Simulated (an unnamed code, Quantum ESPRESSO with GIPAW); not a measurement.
# ²³Na MAS NMR of Na₇Al₄Si₄O₁₄F₇ glass, calculated

Fluorine-bearing aluminosilicate glass of composition Na₇Al₄Si₄O₁₄F₇, as a cell of 36 atoms that classical molecular dynamics quenched from the melt and PBE relaxed. GIPAW shieldings (PBE, Quantum ESPRESSO) of its 7 Na atoms became shifts by a line fitted to 5 measured values of crystals (zero: Na⁺ in water), with a scatter of 2.9 ppm, and field gradients by the unnamed code gave the quadrupolar shapes. The spectrum is drawn for fast spinning at 14.1 T, each atom's line broadened by 5 ppm. The legend counts the atoms of each kind, where the number in square brackets is that of bonded anions.

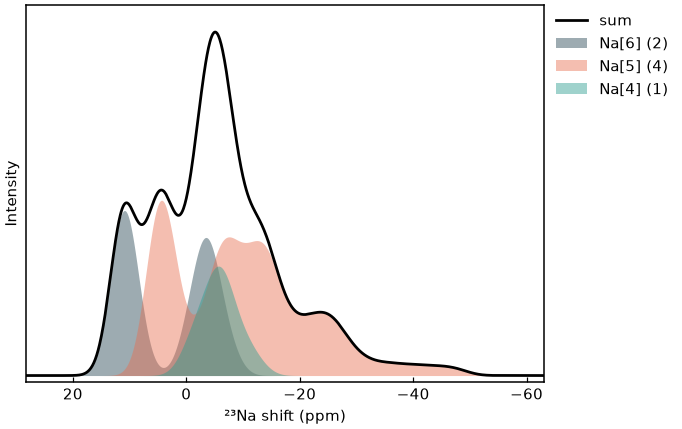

On average the isotropic shift is 6.9 ppm for Na[6], 2.7 ppm for Na[5] and 0.5 ppm for Na[4] (one atom). Each atom has its own shift. A real glass has so many that they merge into a smooth band; with 7 atoms single humps mean little. At 14.1 T the second-order quadrupolar effect moves the lines to the right of these isotropic shifts, by 8.9 ppm on average, and gives them a tail; both fall with the square of the field. The cell is small and was quenched fast, so it shows how the kinds of atom differ, not how many of each a real glass holds.

Wall times in the study that this comes from, which may hold more runs than are used here (PBE, Na7Al4Si4O14F7, 36 atoms), on shared hosts:

| program | run | k-mesh | cutoff | hardware | wall time |
| --- | --- | --- | --- | --- | --- |
| unnamed code | cell relaxation | 2×2×2 | 420 eV | 4 threads of Intel Xeon 6975P-C (Granite Rapids) | 2.3 min |
| unnamed code | SCF and fields at the nuclei | 2×2×2 | 420 eV | 4 threads of Intel Xeon 6975P-C (Granite Rapids) | 10 s |

Each time is that of one step. Some steps read the files of earlier runs, which need not all be listed here.

[This study's Quantum ESPRESSO runs used a patched development version (8.0dev).]
